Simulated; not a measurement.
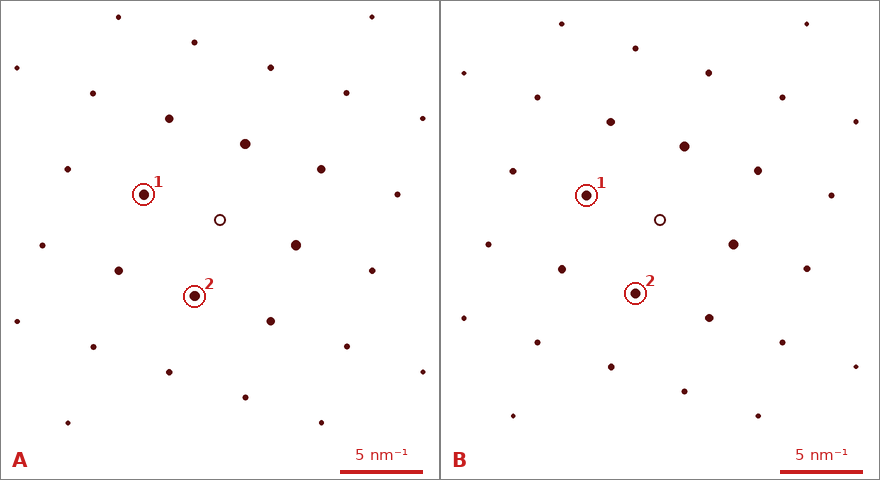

Kinematic electron diffraction patterns (300 kV, B = 0.5 Å², same scale) along [110] of the run's own cell, for the start and the end of one relaxation of CdSi2 with DFT PBE, scalar-relativistic, plane waves, PAW. k mesh 14×14×14. The start is a generated model structure, and the relaxation ends in the nearest stationary point of its symmetry, not necessarily the ground state. Spot 1 is -1 1 -1 and spot 2 is -1 1 1 in both.

Start structure:

```
Cd Si
1.0
    -2.03209    2.03209    7.24150
     2.03209   -2.03209    7.24150
     2.03209    2.03209   -7.24150
Cd Si
2 4
Direct
  0.00000 0.00000 0.00000
  0.75000 0.25000 0.50000
  0.41859 0.41859 0.00000
  0.16859 0.66859 0.50000
  0.33141 0.83141 0.50000
  0.58141 0.58141 0.00000
```

Which pattern belongs to the start structure, and which to the relaxed one?

A is the start: its cell gives d(1) = 2.032 Å, d(2) = 2.032 Å and an angle of 90.0°. B is the relaxed structure, with d(1) = 2.103 Å (+3.5 %), d(2) = 2.103 Å (+3.5 %) and 90.0°.

Summarise the relaxation behind the change.

The volume changed by +1.4 % to 20.22 Å³ an atom; with the mean shift removed, the atoms moved by up to 0.06 Å relative to the cell; the space group stayed I4_1/amd (No. 141); the free energy fell by 3.7 meV an atom. Relaxed cell: a = 7.474 Å, b = 7.474 Å, c = 7.474 Å, α = 147.31°, β = 147.31°, γ = 46.90°.

Run time: the PBE cell relaxation behind this (6 atoms in its input) took 3.9 min of wall time on one thread of Intel Xeon 6975P-C (Granite Rapids), with a peak memory of 0.99 GiB. Launch command: `dft run input.yaml --threads 1 --pin off --max-ram 2560MiB --backend cpu --events-out ev --progress --plain --runs-dir out`. The host was shared, and the program was a development build.
